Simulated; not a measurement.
# C on Ir(111): change of the work function, part 2 of 4

Aim: the work function of Ir(111) at several coverages of C (fcc site), and the dipole that each adsorbate carries.

Plane-wave DFT, PBE, built-in PAW.

So far, work function, upper face (eV): step 2 (the clean slab) 5.49.

## Step 3: Adsorbate added, k-mesh 4×4×1, coverage 0.111 ML

System of this step: Ir36C (C/Ir(111)). The cell holds 37 atoms: 36 Ir and 1 C. Its edges and angles: a = 8.146 Å, b = 8.146 Å, c = 26.228 Å, α = 90.0°, β = 90.0°, γ = 60.0°. Vacuum lies along c.

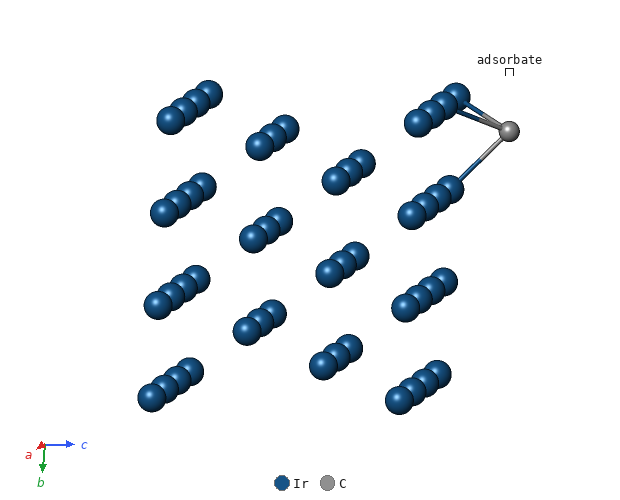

The cell of this step (iridium blue, carbon grey). Bonds to atoms that aren't drawn are left out. Some periodic images of atoms are drawn too.

The clean slab as it ended is repeated in the plane and the adsorbate is set on one face; the cell's size fixes the coverage, and the k-mesh shrinks with it to keep the sampling density about even. Adsorbate and upper layers relax, since the dipole depends on the height.

input.yaml reads:

```yaml
crystal:
  lattice:
    - [8.1458701194, 0.0, 0.0]
    - [4.0729350597, 7.0545304593, 0.0]
    - [0.0, 0.0, 26.2284156464]
  atoms:
    - { symbol: Ir, position: [0.0, 0.0, 0.3431392929] }
    - { symbol: Ir, position: [0.1111111111, 0.1111111111, 0.4276668932] }
    - { symbol: Ir, position: [0.2222222222, 0.2222222222, 0.5120960926] }
    - { symbol: Ir, position: [0.0, 0.0, 0.5961199903] }
    - { symbol: Ir, position: [0.0, 0.3333333333, 0.3431392929] }
    - { symbol: Ir, position: [0.1111111111, 0.4444444444, 0.4276668932] }
    - { symbol: Ir, position: [0.2222222222, 0.5555555556, 0.5120960926] }
    - { symbol: Ir, position: [0.0, 0.3333333333, 0.5961199903] }
    - { symbol: Ir, position: [0.0, 0.6666666667, 0.3431392929] }
    - { symbol: Ir, position: [0.1111111111, 0.7777777778, 0.4276668932] }
    - { symbol: Ir, position: [0.2222222222, 0.8888888889, 0.5120960926] }
    - { symbol: Ir, position: [0.0, 0.6666666667, 0.5961199903] }
    - { symbol: Ir, position: [0.3333333333, 0.0, 0.3431392929] }
    - { symbol: Ir, position: [0.4444444444, 0.1111111111, 0.4276668932] }
    - { symbol: Ir, position: [0.5555555556, 0.2222222222, 0.5120960926] }
    - { symbol: Ir, position: [0.3333333333, 0.0, 0.5961199903] }
    - { symbol: Ir, position: [0.3333333333, 0.3333333333, 0.3431392929] }
    - { symbol: Ir, position: [0.4444444444, 0.4444444444, 0.4276668932] }
    - { symbol: Ir, position: [0.5555555556, 0.5555555556, 0.5120960926] }
    - { symbol: Ir, position: [0.3333333333, 0.3333333333, 0.5961199903] }
    - { symbol: Ir, position: [0.3333333333, 0.6666666667, 0.3431392929] }
    - { symbol: Ir, position: [0.4444444444, 0.7777777778, 0.4276668932] }
    - { symbol: Ir, position: [0.5555555556, 0.8888888889, 0.5120960926] }
    - { symbol: Ir, position: [0.3333333333, 0.6666666667, 0.5961199903] }
    - { symbol: Ir, position: [0.6666666667, 0.0, 0.3431392929] }
    - { symbol: Ir, position: [0.7777777778, 0.1111111111, 0.4276668932] }
    - { symbol: Ir, position: [0.8888888889, 0.2222222222, 0.5120960926] }
    - { symbol: Ir, position: [0.6666666667, 0.0, 0.5961199903] }
    - { symbol: Ir, position: [0.6666666667, 0.3333333333, 0.3431392929] }
    - { symbol: Ir, position: [0.7777777778, 0.4444444444, 0.4276668932] }
    - { symbol: Ir, position: [0.8888888889, 0.5555555556, 0.5120960926] }
    - { symbol: Ir, position: [0.6666666667, 0.3333333333, 0.5961199903] }
    - { symbol: Ir, position: [0.6666666667, 0.6666666667, 0.3431392929] }
    - { symbol: Ir, position: [0.7777777778, 0.7777777778, 0.4276668932] }
    - { symbol: Ir, position: [0.8888888889, 0.8888888889, 0.5120960926] }
    - { symbol: Ir, position: [0.6666666667, 0.6666666667, 0.5961199903] }
    - { symbol: C, position: [0.1111111111, 0.1111111111, 0.6568607071] }
kpoints:
  mp_grid: { grid: [4, 4, 1] }
hamiltonian:
  xc: pbe
scf:
  occupations: { method: fermi_dirac, width: 0.1 }
  convergence: { dr2_threshold: 1.0e-08 }
efield:
  axis: 3
  dipole_correction: true
  ramp_position: 0.97
  ramp_width: 0.06
relax:
  f_tol: 0.02
  max_steps: 60
  constraints:
    - { sites: [0, 1, 4, 5, 8, 9, 12, 13, 16, 17, 20, 21, 24, 25, 28, 29, 32, 33] }
output:
  write_potential: true
  write_density: true
  volumetric_format: npy
```

Started as:

```console
$ dft run input.yaml --threads 4 --pin off --max-ram 16384MiB --backend cpu --events-out ev --progress --plain --runs-dir out
```

Numbers of over 12 decimals in the logs are rounded to 6 here.

The log of the run:

```text
[...]
Crystal: 37 atoms, lattice volume = 1507.223 Å³
Basis set: ecut = 420 eV, 29493 PW (Γ), exchange–correlation on 120×120×360 points (8 copies of the dense FFT grid, shifted against one another)
Bands: 370, of which v1, the nominal top of the filled ones, is band 308 counted from 1 (307 counted from 0)
Symmetry: 6 space group operations
[...]
k-points: 4 of 16 (time reversal used)
[...]
SCF iter   1: F=—  HF=-429904.554512 eV  |F-HF|=—  |Δ(HF+E_count)|=         —  Δρ=6.79e-3  dr2=3.91e0  ethr=1.77e-3  p=-0.086 e·Å  D=-1.03e-2 V/Å  ΔV_dip=0.27 eV  dr2_dipole=6.76e-2  V_vac-E_F(+/−)=5.48/5.21 eV  ⟨swp⟩=7.8  Hψ=6547  notcnv=0  defer=44
[...]
SCF iter  10: F=-429904.472846 eV  HF=-429904.472846 eV  |F-HF|=3.68e-8  |Δ(HF+E_count)|=   3.13e-8  Δρ=3.42e-7  dr2=1.82e-9  ethr=1.62e-12  p=-0.104 e·Å  D=-1.25e-2 V/Å  ΔV_dip=0.33 eV  dr2_dipole=7.86e-12  V_vac-E_F(+/−)=5.84/5.51 eV  ⟨swp⟩=10.0  Hψ=10412  notcnv=0
SCF 1 converged in 10 iterations: F = -429904.472846 eV  dr2 = 1.82e-9
[...]
relax step   1: F+E_penalty+E_count = -429904.47284568 eV  Δ(F+E_penalty+E_count) = +0.000e0 eV  max|allowed force component| = 3.998e0 eV/Å  Δτ_max = 0.0000 Å  (10 SCF iters, accepted)
[...]
SCF iter   1: F=—  HF=-429905.772359 eV  |F-HF|=—  |Δ(HF+E_count)|=         —  Δρ=7.34e-3  dr2=1.24e0  ethr=1.69e-4  p=-0.104 e·Å  D=-1.25e-2 V/Å  ΔV_dip=0.33 eV  dr2_dipole=1.29e-1  V_vac-E_F(+/−)=5.84/5.51 eV  ⟨swp⟩=1.0  Hψ=5454  notcnv=0  defer=66
[...]
eigensolver tolerance schedule calibrated: the retry pair's looser diagonalisation under-reported the residual by θ = 0.16 (0.13/decade); ethr = c·dr2/N_el runs at the constant in force after the calibration composes with the one it found (an armed cap, an earlier calibration), c = 6.1e-2
[...]
SCF iter   2: F=—  HF=-429905.730223 eV  |F-HF|=—  |Δ(HF+E_count)|=   4.21e-2  Δρ=4.98e-3  dr2=7.04e-1  ethr=1.23e-4  p=-0.074 e·Å  D=-8.83e-3 V/Å  ΔV_dip=0.23 eV  dr2_dipole=1.82e-2  V_vac-E_F(+/−)=5.73/5.50 eV  ⟨swp⟩=3.0  Hψ=3210  notcnv=0  defer=66
[...]
SCF iter  10: F=-429905.598729 eV  HF=-429905.598729 eV  |F-HF|=1.12e-7  |Δ(HF+E_count)|=   3.05e-7  Δρ=7.24e-7  dr2=8.59e-9  ethr=1.00e-12  p=-0.062 e·Å  D=-7.50e-3 V/Å  ΔV_dip=0.20 eV  dr2_dipole=5.22e-11  V_vac-E_F(+/−)=5.70/5.50 eV  ⟨swp⟩=10.8  Hψ=10834  notcnv=0
SCF 2 converged in 10 iterations: F = -429905.598729 eV  dr2 = 8.59e-9
[...]
relax step   2: F+E_penalty+E_count = -429905.59872939 eV  Δ(F+E_penalty+E_count) = -1.126e0 eV  max|allowed force component| = 1.868e0 eV/Å  Δτ_max = 0.1763 Å  (10 SCF iters, accepted)
SCF iter   1: F=—  HF=-429905.825915 eV  |F-HF|=—  |Δ(HF+E_count)|=         —  Δρ=3.74e-3  dr2=2.00e-1  ethr=7.75e-4  p=-0.062 e·Å  D=-7.50e-3 V/Å  ΔV_dip=0.20 eV  dr2_dipole=2.19e-3  V_vac-E_F(+/−)=5.70/5.50 eV  ⟨swp⟩=4.5  Hψ=3661  notcnv=0  defer=71
[...]
SCF iter  10: F=-429905.771151 eV  HF=-429905.771151 eV  |F-HF|=1.19e-7  |Δ(HF+E_count)|=   4.79e-7  Δρ=3.53e-7  dr2=2.05e-9  ethr=1.62e-12  p=-0.027 e·Å  D=-3.21e-3 V/Å  ΔV_dip=0.08 eV  dr2_dipole=6.92e-11  V_vac-E_F(+/−)=5.58/5.50 eV  ⟨swp⟩=10.0  Hψ=10540  notcnv=0
SCF 3 converged in 10 iterations: F = -429905.771151 eV  dr2 = 2.05e-9
relax step   3: F+E_penalty+E_count = -429905.77115072 eV  Δ(F+E_penalty+E_count) = -1.724e-1 eV  max|allowed force component| = 8.196e-1 eV/Å  Δτ_max = 0.1949 Å  (10 SCF iters, accepted)
[...]
relax step   4: F+E_penalty+E_count = -429905.81472062 eV  Δ(F+E_penalty+E_count) = -4.357e-2 eV  max|allowed force component| = 1.298e-1 eV/Å  Δτ_max = 0.0341 Å  (8 SCF iters, accepted)
[...]
relax step   5: F+E_penalty+E_count = -429905.81976067 eV  Δ(F+E_penalty+E_count) = -5.040e-3 eV  max|allowed force component| = 6.015e-2 eV/Å  Δτ_max = 0.0198 Å  (8 SCF iters, accepted)
SCF iter   1: F=—  HF=-429905.818645 eV  |F-HF|=—  |Δ(HF+E_count)|=         —  Δρ=1.28e-4  dr2=3.90e-4  ethr=3.77e-7  p=-0.020 e·Å  D=-2.36e-3 V/Å  ΔV_dip=0.06 eV  dr2_dipole=4.53e-5  V_vac-E_F(+/−)=5.56/5.50 eV  ⟨swp⟩=3.0  Hψ=3115  notcnv=0  defer=71
[...]
SCF iter   6: F=-429905.819958 eV  HF=-429905.819957 eV  |F-HF|=8.95e-8  |Δ(HF+E_count)|=   1.96e-7  Δρ=5.63e-7  dr2=6.26e-9  ethr=1.62e-12  p=-0.019 e·Å  D=-2.27e-3 V/Å  ΔV_dip=0.06 eV  dr2_dipole=3.44e-12  V_vac-E_F(+/−)=5.56/5.50 eV  ⟨swp⟩=10.2  Hψ=10613  notcnv=0
SCF 6 converged in 6 iterations: F = -429905.819958 eV  dr2 = 6.26e-9
relax step   6: F+E_penalty+E_count = -429905.81995756 eV  Δ(F+E_penalty+E_count) = -1.969e-4 eV  max|allowed force component| = 3.264e-3 eV/Å  Δτ_max = 0.0052 Å  (6 SCF iters, accepted)
NSCF: frozen V_eff on 4 k-points
[...]
SCF converged after 6 iterations
Free energy (F): -429905.819958 eV
[...]
Internal energy: -429904.543082 eV  (E = F + TS)
E sigma→0 (E₀):  -429905.181520 eV
Entropy (-TS):   -1.276876 eV (-34.510 meV/atom)
Fermi energy:    5.106357 eV
Dipole field:    D = -0.002267 V/Å  (p = -0.018884 e·Å, saw-weighted, corrected)
Work function:   Φ+ = 5.5585 eV   Φ− = 5.4990 eV
[...]
--- Forces (eV/Å), atoms counted from 1 ---
  atom   1  Ir     0.04571823     0.02639544     0.09618049
  atom   2  Ir    -0.00000000     0.00000000    -0.11585210
  atom   3  Ir     0.00045929     0.00026517     0.00147079
  atom   4  Ir    -0.00044199    -0.00025519     0.00046425
  atom   5  Ir     0.00000000    -0.05279087     0.09618049
  atom   6  Ir    -0.04724342     0.00744647    -0.06028352
  atom   7  Ir    -0.00004227     0.00002440     0.00028974
  atom   8  Ir     0.00000000     0.00051037     0.00046425
  atom   9  Ir     0.08131578    -0.04694769     0.27861693
  atom  10  Ir    -0.03007054     0.03719076    -0.06028352
  atom  11  Ir     0.00000000    -0.00053034     0.00147079
  atom  12  Ir     0.00140221    -0.00080957     0.00237979
  atom  13  Ir    -0.04571823     0.02639544     0.09618049
  atom  14  Ir    -0.01717287    -0.04463724    -0.06028352
  atom  15  Ir     0.00000000    -0.00004881     0.00028974
  atom  16  Ir     0.00044199    -0.00025519     0.00046425
  atom  17  Ir     0.01168306     0.00674522     0.06279332
  atom  18  Ir     0.00000000     0.00000000    -0.16520978
  atom  19  Ir     0.00004227     0.00002440     0.00028974
  atom  20  Ir     0.00282644     0.00163185    -0.00288882
  atom  21  Ir     0.00000000    -0.01349044     0.06279332
  atom  22  Ir     0.03007054     0.03719076    -0.06028352
  atom  23  Ir     0.00172063    -0.00099341    -0.00171197
  atom  24  Ir     0.00000000    -0.00326369    -0.00288882
  atom  25  Ir    -0.00000000     0.09389538     0.27861693
  atom  26  Ir     0.01717287    -0.04463724    -0.06028352
  atom  27  Ir    -0.00045929     0.00026517     0.00147079
  atom  28  Ir    -0.00000000     0.00161914     0.00237979
  atom  29  Ir    -0.01168306     0.00674522     0.06279332
  atom  30  Ir     0.04724342     0.00744647    -0.06028352
  atom  31  Ir    -0.00000000     0.00198682    -0.00171197
  atom  32  Ir    -0.00282644     0.00163185    -0.00288882
  atom  33  Ir    -0.08131578    -0.04694769     0.27861693
  atom  34  Ir     0.00000000    -0.00000000    -0.66972549
  atom  35  Ir    -0.00172063    -0.00099341    -0.00171197
  atom  36  Ir    -0.00140221    -0.00080957     0.00237979
  atom  37  C      0.00000000    -0.00000000    -0.00029562
  max |Σ_I F_I| component: 5.96e-7 eV/Å
--- Band table (eV) ---
  k-point 0: bands = [... 304 lower, 4.8810, 4.8810, 4.9077, 4.9077, 4.9334, 4.9722, 5.0811, 5.0811, ... 58 higher]
  k-point 1: bands = [... 304 lower, 4.8398, 4.8707, 5.0585, 5.0958, 5.1191, 5.1905, 5.2080, 5.2879, ... 58 higher]
  k-point 2: bands = [... 304 lower, 4.9207, 4.9834, 5.0705, 5.1334, 5.1366, 5.1657, 5.2018, 5.2853, ... 58 higher]
  k-point 3: bands = [... 304 lower, 4.9244, 5.0359, 5.1269, 5.2115, 5.2347, 5.3113, 5.3485, 5.4332, ... 58 higher]
--- Relaxed structure (6 steps of the walk, 6 accepted, 0 SCFs on fresh bases) ---
  F+E_penalty+E_count = -429905.81995756 eV   max|allowed force component| = 3.264e-3 eV/Å
  atoms:
    - { symbol: Ir, position: [1.1111113280699722e-11, 1.1111113280699718e-11, 0.343139] }
    - { symbol: Ir, position: [0.111111, 0.111111, 0.427667] }
    - { symbol: Ir, position: [0.221713, 0.221713, 0.512004] }
    - { symbol: Ir, position: [-0.00478299, -0.00478299, 0.600865] }
    - { symbol: Ir, position: [1.1111084274872951e-11, 0.333333, 0.343139] }
    - { symbol: Ir, position: [0.111111, 0.444444, 0.427667] }
    - { symbol: Ir, position: [0.221121, 0.556106, 0.511962] }
    - { symbol: Ir, position: [-0.00478299, 0.342899, 0.600865] }
    - { symbol: Ir, position: [-2.2222224060897133e-11, 0.666667, 0.343139] }
    - { symbol: Ir, position: [0.111111, 0.777778, 0.427667] }
    - { symbol: Ir, position: [0.221713, 0.889908, 0.512004] }
    - { symbol: Ir, position: [0.000825442, 0.666254, 0.595793] }
    - { symbol: Ir, position: [0.333333, 1.1111113280699718e-11, 0.343139] }
    - { symbol: Ir, position: [0.444444, 0.111111, 0.427667] }
    - { symbol: Ir, position: [0.556106, 0.221121, 0.511962] }
    - { symbol: Ir, position: [0.342899, -0.00478299, 0.600865] }
    - { symbol: Ir, position: [0.333333, 0.333333, 0.343139] }
    - { symbol: Ir, position: [0.444444, 0.444444, 0.427667] }
    - { symbol: Ir, position: [0.556106, 0.556106, 0.511962] }
    - { symbol: Ir, position: [0.336456, 0.336456, 0.595788] }
    - { symbol: Ir, position: [0.333333, 0.666667, 0.343139] }
    - { symbol: Ir, position: [0.444444, 0.777778, 0.427667] }
    - { symbol: Ir, position: [0.554804, 0.889264, 0.512082] }
    - { symbol: Ir, position: [0.336456, 0.660422, 0.595788] }
    - { symbol: Ir, position: [0.666667, -2.2222204306928896e-11, 0.343139] }
    - { symbol: Ir, position: [0.777778, 0.111111, 0.427667] }
    - { symbol: Ir, position: [0.889908, 0.221713, 0.512004] }
    - { symbol: Ir, position: [0.666254, 0.000825442, 0.595793] }
    - { symbol: Ir, position: [0.666667, 0.333333, 0.343139] }
    - { symbol: Ir, position: [0.777778, 0.444444, 0.427667] }
    - { symbol: Ir, position: [0.889264, 0.554804, 0.512082] }
    - { symbol: Ir, position: [0.660422, 0.336456, 0.595788] }
    - { symbol: Ir, position: [0.666667, 0.666667, 0.343139] }
    - { symbol: Ir, position: [0.777778, 0.777778, 0.427667] }
    - { symbol: Ir, position: [0.889264, 0.889264, 0.512082] }
    - { symbol: Ir, position: [0.666254, 0.666254, 0.595793] }
    - { symbol: C, position: [0.111111, 0.111111, 0.640542] }
```

Wall time 13 min (4 threads of Arm Neoverse V1, shared host); peak memory 9.3 GiB.

Relaxation path:

| step | energy less that of the first step (eV) | largest force component (eV/Å) |
| --- | --- | --- |
| 1 | 0.0000 | 3.9982 |
| 2 | -1.1259 | 1.8682 |
| 3 | -1.2983 | 0.8196 |
| 4 | -1.3419 | 0.1298 |
| 5 | -1.3469 | 0.0602 |
| 6 | -1.3471 | 0.0033 |

Forces are held to the 6 operations that the run works with; a distortion that breaks them can't arise in this run.

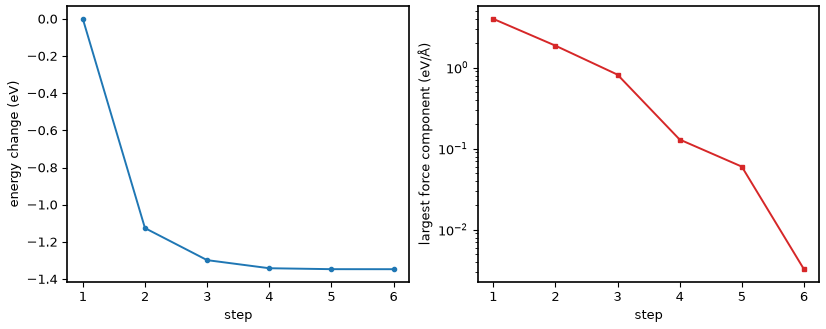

Energy and largest force along the relaxation.

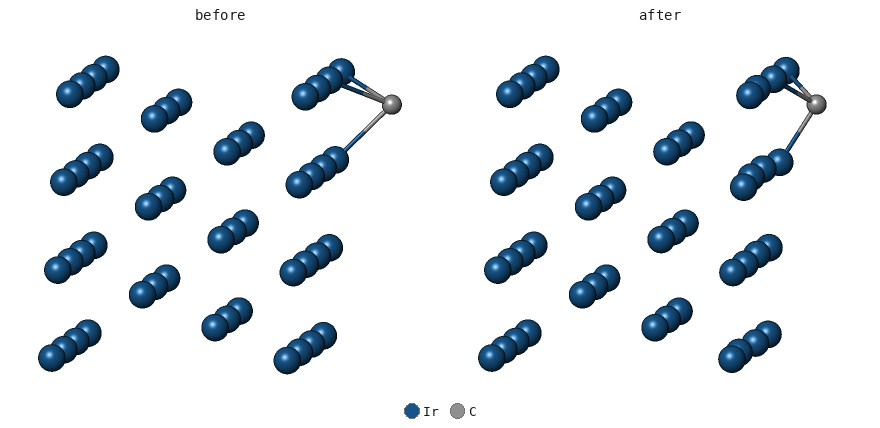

Before and after, at one scale. Bonds to atoms that aren't drawn are left out.

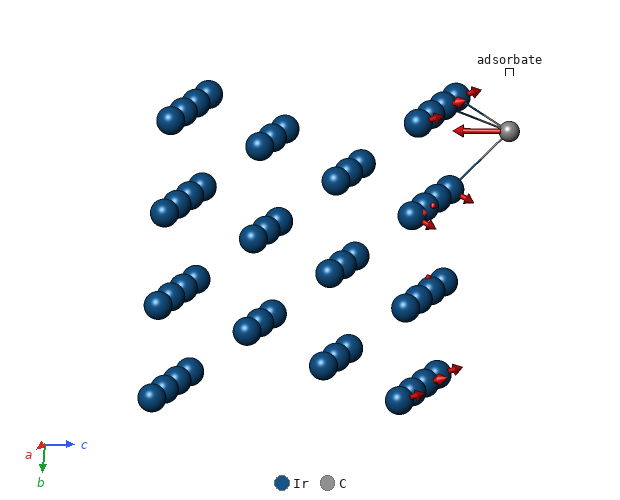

Displacements in the relaxation, exaggerated; the longest in the cell stands for 0.43 Å. Bonds to atoms that aren't drawn are left out. Some periodic images of atoms are drawn too.

The atoms that moved most (Å):

| atom | dx | dy | dz | length |
| --- | --- | --- | --- | --- |
| C37 | 0.000 | 0.000 | -0.428 | 0.428 |
| Ir4 | -0.058 | -0.034 | 0.124 | 0.142 |
| Ir16 | 0.058 | -0.034 | 0.124 | 0.142 |
| Ir8 | 0.000 | 0.067 | 0.124 | 0.142 |
| Ir32 | -0.038 | 0.022 | -0.009 | 0.045 |
| Ir24 | 0.000 | -0.044 | -0.009 | 0.045 |
| Ir20 | 0.038 | 0.022 | -0.009 | 0.045 |
| Ir36 | -0.005 | -0.003 | -0.009 | 0.010 |

Final coordinates:

```xyz
37
Lattice="8.1459 0.0000 0.0000 4.0729 7.0545 0.0000 0.0000 0.0000 26.2284" Properties=species:S:1:pos:R:3
Ir    0.0000    0.0000    9.0000
Ir    1.3576    0.7838   11.2170
Ir    2.7091    1.5641   13.4290
Ir   -0.0584   -0.0337   15.7597
Ir    1.3576    2.3515    9.0000
Ir    2.7153    3.1353   11.2170
Ir    4.0662    3.9231   13.4280
Ir    1.3576    2.4190   15.7597
Ir    2.7153    4.7030    9.0000
Ir    4.0729    5.4869   11.2170
Ir    5.4306    6.2779   13.4290
Ir    2.7203    4.7001   15.6267
Ir    2.7153    0.0000    9.0000
Ir    4.0729    0.7838   11.2170
Ir    5.4306    1.5599   13.4280
Ir    2.7737   -0.0337   15.7597
Ir    4.0729    2.3515    9.0000
Ir    5.4306    3.1353   11.2170
Ir    6.7950    3.9231   13.4280
Ir    4.1111    2.3735   15.6266
Ir    5.4306    4.7030    9.0000
Ir    6.7882    5.4869   11.2170
Ir    8.1413    6.2733   13.4311
Ir    5.4306    4.6590   15.6266
Ir    5.4306    0.0000    9.0000
Ir    6.7882    0.7838   11.2170
Ir    8.1521    1.5641   13.4290
Ir    5.4306    0.0058   15.6267
Ir    6.7882    2.3515    9.0000
Ir    8.1459    3.1353   11.2170
Ir    9.5035    3.9139   13.4311
Ir    6.7501    2.3735   15.6266
Ir    8.1459    4.7030    9.0000
Ir    9.5035    5.4869   11.2170
Ir   10.8657    6.2733   13.4311
Ir    8.1408    4.7001   15.6267
C     1.3576    0.7838   16.8004
```

Numbers from this step:

```yaml
energy_at_zero_smearing: -429905.1815 eV
work_function_upper_face: 5.558 eV
work_function_lower_face: 5.499 eV
dipole_along_the_normal: -0.01888 e·Å
step_between_the_vacuum_levels: 0.05946 eV
```

Running mean over 2.217 Å of the planar mean; the ramp of the sawtooth is left out. The electron's electrostatic potential energy less the Fermi level by z:

| z (Å) | electron's electrostatic potential energy less the Fermi level (eV) |
| --- | --- |
| 4 | 5.50 |
| 6 | 5.42 |
| 8 | -5.50 |
| 10 | -13.3 |
| 12 | -13.6 |
| 14 | -13.3 |
| 16 | -12.4 |
| 18 | 4.76 |
| 20 | 5.56 |
| 22 | 5.56 |

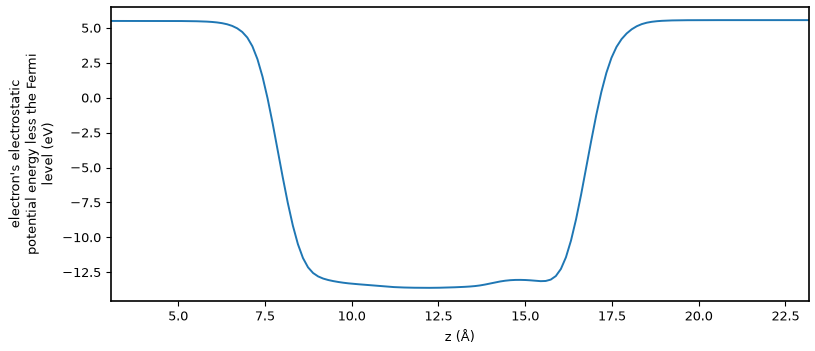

Electron's electrostatic potential energy less the Fermi level, plotted against z.

The relaxation took 6 steps and lowered the energy by 1.3 eV; the largest force on the free atoms ends at 0.0033 eV/Å.

The covered face has 5.56 eV, +0.07 eV against the clean one; the bare back face has moved by +0.00 eV, a measure of how thin the slab is.

(Continued in part 3 of 4.)

[Logs are printed without paths, hosts, clocks, repeated set-up lines and the standing remarks that a program may print on its own settings, such as how far it seeks lower states.]

[Hosts, paths, dates, database ids (printed as entryN), source tags and the programs' standing remarks are cut or masked in the printed files.]

[Maps of the electrostatic potential energy from the program leave out the sawtooth potential of an applied field or a dipole correction, so their vacuum need not be flat; planar profiles and work functions include it.]
